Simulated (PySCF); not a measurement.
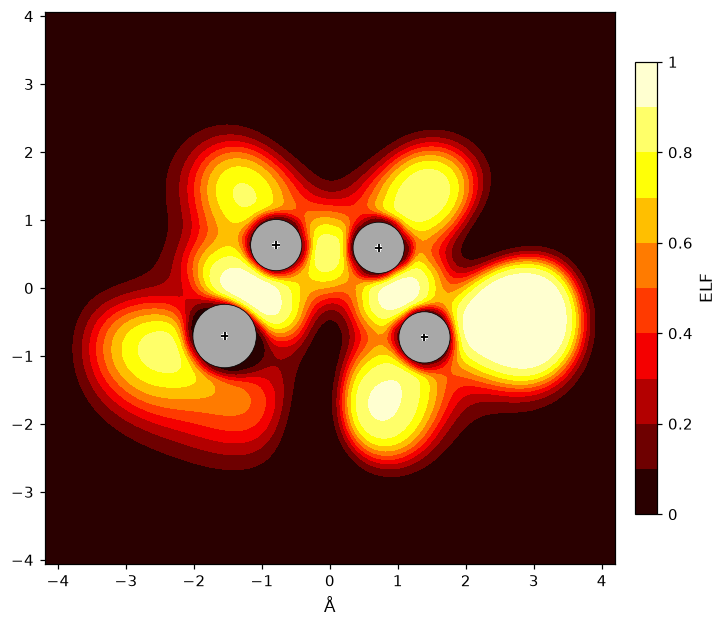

The ELF on a plane through atoms (crosses mark nuclei in the plane; grey discs cover the cores).

Method: PBE0/pcSseg-1, SCF density, gas phase, non-relativistic in PySCF.

Candidates:
A. C4H9B
B. C6H5NP2 (SMILES Cc1cpcpc1C#N)
C. C4H6PS (SMILES [PH3+]c1ccsc1) (charge +1)

**Which candidate gave the map?**

Candidate A: C4H9B on the plane of atoms C2, C4 and C5, which holds B and C. C–C (1.48 Å): the ELF peaks at about 0.95 between the atoms (a covalent bond). C–B (1.54 Å): the ELF peaks at about 1 between the atoms (a shared electron pair).

Timing: 3 timed runs behind this (PBE0/pcSseg-1 NMR shielding; inputs of 12 to 14 atoms) needed 26 to 76 s of wall time each, on one thread of Arm Neoverse N1. The hosts were shared, so the times are rough.
